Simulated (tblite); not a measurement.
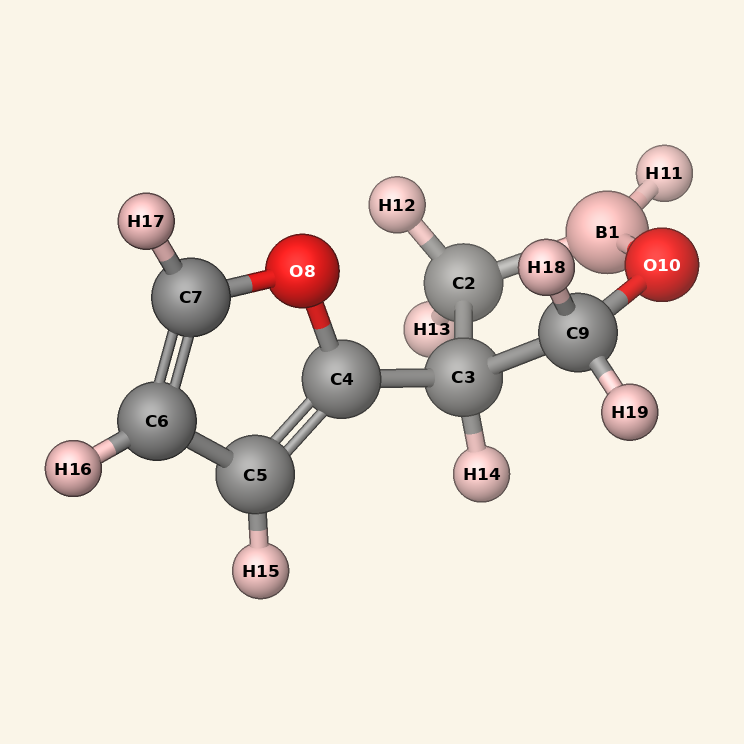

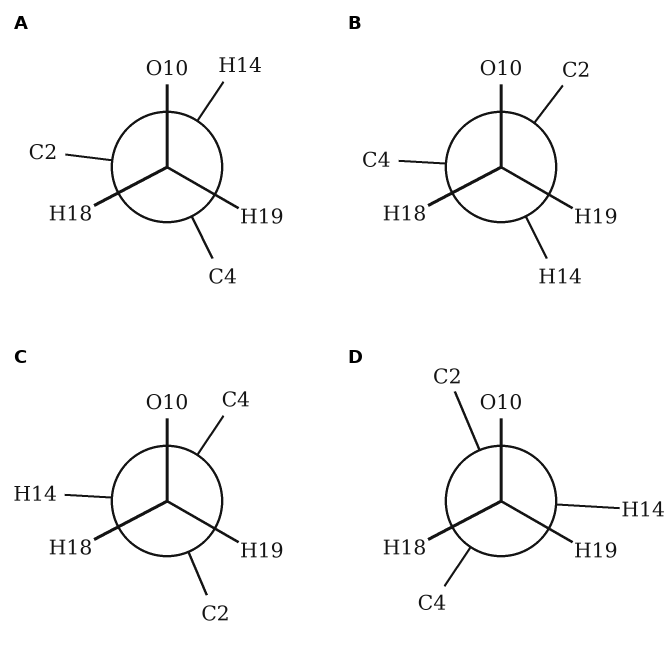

Depth is shown by fading: the farther an atom, the more it takes the colour of the background. Bonds that would overlap in a projection are set slightly apart. Computed geometry: GFN2-xTB optimisation. A GFN2-xTB frequency run at this geometry shows a minimum.

### Which Newman projection shows the view along C9–C3, with C9 in front?

D. The torsion angle O10–C9–C3–C2 is −23°, synperiplanar.

The GFN2-xTB harmonic vibrations run behind this (19 atoms in its input) took 1.2 s of wall time on one thread of Arm Neoverse N1, with a peak memory of 0.18 GiB. The host was shared, so the time is rough.
